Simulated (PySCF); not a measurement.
# SiF6 (charge −2): geometry relaxation

System: SiF6, charge −2.
Method: PBE0-D3(BJ)/def2-SVP geometry optimisation, gas phase (PySCF 2.14.0).

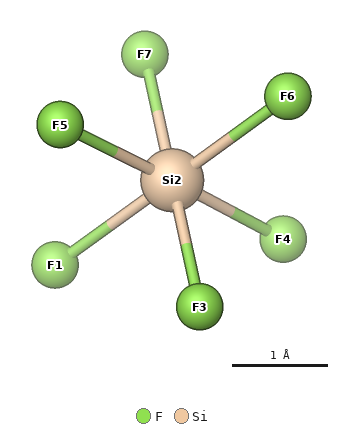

The structure as given in the input (ball-and-stick view, seen at a tilt; atoms are numbered from 1 in the order of the input). Bond lengths as drawn: F–Si 1.70 to 1.72 Å.

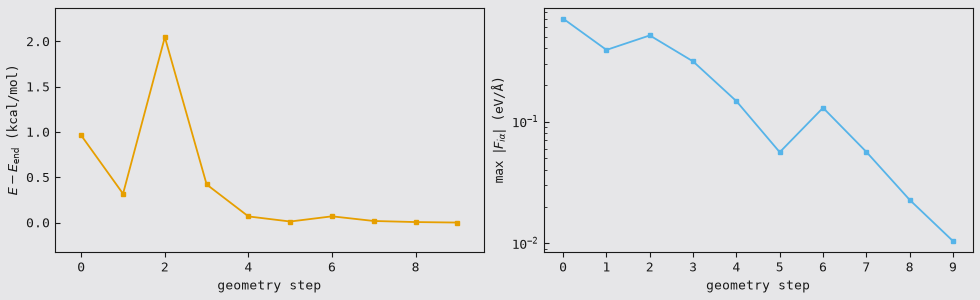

Progress of the relaxation, step by step (steps are counted from 0).

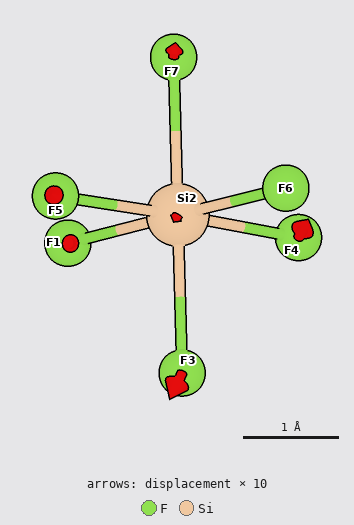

The starting structure with the displacements as red arrows, magnified 10 times (ball-and-stick view, seen at a tilt). The two geometries are laid on each other by the best rigid fit. After 9 geometry steps the energy has fallen by 0.96 kcal/mol. Largest force component: 0.7 eV/Å at the start, 0.01 eV/Å at the end. The atom that moves furthest after the best rigid fit is F3 (0.038 Å). By element the largest moves are F 0.038 Å, Si 0.010 Å. Among the contacts that change: Si2–F3 1.699 → 1.722 Å, Si2–F5 1.710 → 1.723 Å, F1–Si2 1.716 → 1.722 Å. (Atoms are counted from 1 in the order of the input.)

The input that produced these results follows, with the program's output.

Input:
```
{"job": {"xc": "PBE0", "basis": "def2-SVP", "d3": "d3bj", "grid": 1, "shake": 0.01, "kind": "geom"}, "charge": -2, "multiplicity": 1}
F      0.302640    -0.602720    -1.584190
Si    -0.005230    -0.003910    -0.006130
F      1.464680     0.845640    -0.057610
F     -0.766480     1.370910    -0.648380
F      0.797770    -1.373780     0.627530
F     -0.285300     0.583700     1.577890
F     -1.474130    -0.848950     0.040950
```

The first line tells a small driver script what to run in PySCF; the rest is the geometry in Å.

Command:
```bash
OMP_NUM_THREADS=1 python <driver script> task.json out
```

What the program printed:
```
step   0  E = -887.56273849  max force = 0.013660
step   1  E = -887.56376408  max force = 0.007554
step   2  E = -887.56100938  max force = 0.009939
step   3  E = -887.56360027  max force = 0.006074
step   4  E = -887.56416260  max force = 0.002860
step   5  E = -887.56425212  max force = 0.001089
step   6  E = -887.56416069  max force = 0.002523
step   7  E = -887.56424273  max force = 0.001096
step   8  E = -887.56426169  max force = 0.000442
step   9  E = -887.56427037  max force = 0.000202
optimisation converged
```

Trajectory as extended XYZ (Å, eV, eV/Å), 10 frames, from step=0 to step=9:
```
7
Properties=species:S:1:pos:R:3:forces:R:3 step=0 energy=-24151.81229
F     0.3026   -0.6027   -1.5842   -0.1199  -0.0422  -0.3684
Si   -0.0052   -0.0039   -0.0061    0.4438  -0.1205  -0.0090
F     1.4647    0.8456   -0.0576    0.7024   0.2421   0.0821
F    -0.7665    1.3709   -0.6484   -0.5326   0.3946  -0.2995
F     0.7978   -1.3738    0.6275    0.1851  -0.3091   0.2925
F    -0.2853    0.5837    1.5779   -0.0787   0.0474   0.3462
F    -1.4741   -0.8489    0.0410   -0.6002  -0.2123  -0.0438
7
Properties=species:S:1:pos:R:3:forces:R:3 step=1 energy=-24151.84020
F     0.4998   -0.6192   -1.5546    0.0953  -0.0164   0.0934
Si    0.2419   -0.0525    0.0487   -0.2602   0.1198  -0.0137
F     1.7698    0.7757    0.0146   -0.3884  -0.1292  -0.0565
F    -0.5659    1.3462   -0.5945    0.2970  -0.1878   0.1672
F     1.0237   -1.4507    0.6945   -0.0829   0.0982  -0.1396
F    -0.0343    0.5239    1.6475    0.0283   0.0070  -0.0842
F    -1.2850   -0.8841    0.0863    0.3110   0.1084   0.0333
7
Properties=species:S:1:pos:R:3:forces:R:3 step=2 energy=-24151.76524
F     0.5411   -0.6515   -1.5338   -0.3807   0.1446  -0.1952
Si    0.2312   -0.0577    0.0481    0.0952   0.2451   0.0227
F     1.7197    0.8133   -0.0387    0.3013  -0.4121   0.3939
F    -0.4935    1.3949   -0.5456   -0.5111  -0.4420  -0.3268
F     0.9815   -1.4820    0.6602    0.2933   0.2504   0.2539
F    -0.0562    0.5305    1.6379    0.2099  -0.1814   0.1627
F    -1.2736   -0.9082    0.1145   -0.0079   0.3955  -0.3112
7
Properties=species:S:1:pos:R:3:forces:R:3 step=3 energy=-24151.83574
F     0.5210   -0.6354   -1.5440   -0.1379   0.0682  -0.0522
Si    0.2373   -0.0546    0.0485   -0.1071   0.1636   0.0022
F     1.7437    0.7958   -0.0113   -0.0524  -0.2607   0.1646
F    -0.5319    1.3684   -0.5706   -0.0798  -0.3123  -0.0850
F     1.0029   -1.4657    0.6772    0.1248   0.1806   0.0628
F    -0.0471    0.5291    1.6414    0.1313  -0.0881   0.0539
F    -1.2756   -0.8984    0.1014    0.1211   0.2486  -0.1462
7
Properties=species:S:1:pos:R:3:forces:R:3 step=4 energy=-24151.85105
F     0.5094   -0.6271   -1.5480   -0.0234   0.0040  -0.0371
Si    0.2376   -0.0532    0.0487   -0.1123   0.1037  -0.0021
F     1.7501    0.7811    0.0034   -0.0833  -0.1115   0.0403
F    -0.5443    1.3544   -0.5819    0.0341  -0.1471   0.0088
F     1.0129   -1.4550    0.6831    0.0316   0.0553  -0.0021
F    -0.0375    0.5255    1.6447    0.0372  -0.0244   0.0322
F    -1.2780   -0.8865    0.0925    0.1160   0.1200  -0.0398
7
Properties=species:S:1:pos:R:3:forces:R:3 step=5 energy=-24151.85348
F     0.5046   -0.6215   -1.5505   -0.0166  -0.0266  -0.0560
Si    0.2360   -0.0517    0.0493   -0.0346   0.0186  -0.0103
F     1.7515    0.7652    0.0080    0.0024   0.0207   0.0159
F    -0.5408    1.3517   -0.5811    0.0187   0.0033   0.0098
F     1.0109   -1.4543    0.6777   -0.0007  -0.0349   0.0163
F    -0.0318    0.5207    1.6491    0.0088   0.0101   0.0350
F    -1.2802   -0.8708    0.0901    0.0221   0.0089  -0.0107
7
Properties=species:S:1:pos:R:3:forces:R:3 step=6 energy=-24151.85099
F     0.4845   -0.6237   -1.5560    0.1298   0.0265  -0.0095
Si    0.2366   -0.0518    0.0486   -0.0289   0.0012   0.0134
F     1.7499    0.7661    0.0223    0.0758  -0.0585  -0.1060
F    -0.5259    1.3576   -0.5793   -0.0486   0.0406   0.0166
F     1.0023   -1.4617    0.6733    0.0299  -0.0188  -0.0180
F    -0.0178    0.5181    1.6527   -0.0948  -0.0191   0.0265
F    -1.2794   -0.8653    0.0810   -0.0631   0.0281   0.0770
7
Properties=species:S:1:pos:R:3:forces:R:3 step=7 energy=-24151.85323
F     0.4961   -0.6239   -1.5527    0.0563   0.0033  -0.0251
Si    0.2364   -0.0518    0.0489   -0.0335   0.0145   0.0000
F     1.7496    0.7690    0.0145    0.0283  -0.0301  -0.0439
F    -0.5358    1.3530   -0.5818   -0.0116   0.0105   0.0152
F     1.0085   -1.4564    0.6777    0.0160  -0.0178  -0.0053
F    -0.0262    0.5211    1.6502   -0.0425  -0.0088   0.0257
F    -1.2784   -0.8716    0.0857   -0.0130   0.0284   0.0333
7
Properties=species:S:1:pos:R:3:forces:R:3 step=8 energy=-24151.85374
F     0.4998   -0.6226   -1.5529    0.0165  -0.0040  -0.0206
Si    0.2361   -0.0517    0.0490   -0.0227   0.0102  -0.0034
F     1.7510    0.7662    0.0112    0.0135  -0.0098  -0.0120
F    -0.5370    1.3534   -0.5803    0.0012   0.0086   0.0085
F     1.0087   -1.4567    0.6771    0.0040  -0.0151   0.0000
F    -0.0288    0.5202    1.6505   -0.0106  -0.0024   0.0195
F    -1.2796   -0.8695    0.0879   -0.0019   0.0125   0.0081
7
Properties=species:S:1:pos:R:3:forces:R:3 step=9 energy=-24151.85398
F     0.4979   -0.6194   -1.5555   -0.0026   0.0046  -0.0014
Si    0.2358   -0.0514    0.0489   -0.0003  -0.0048  -0.0009
F     1.7550    0.7582    0.0112    0.0055   0.0027  -0.0017
F    -0.5318    1.3588   -0.5747    0.0085   0.0104   0.0016
F     1.0032   -1.4620    0.6723   -0.0079  -0.0078  -0.0011
F    -0.0264    0.5164    1.6533    0.0027  -0.0029   0.0034
F    -1.2835   -0.8612    0.0869   -0.0059  -0.0020   0.0001
```

Results in brief:

```json
{"quantity": "outcome", "value": "converged"}
{"quantity": "total energy", "value": "−887.564270 hartree"}
{"quantity": "point group", "value": "Oh"}
{"quantity": "hardware", "value": "1 CPU thread, shared host"}
{"quantity": "wall time", "value": "1.7 min"}
{"quantity": "peak memory", "value": "0.43 GiB"}
```

Hardware: one thread of Intel Xeon at 2.5 GHz. The machine was shared with other jobs.
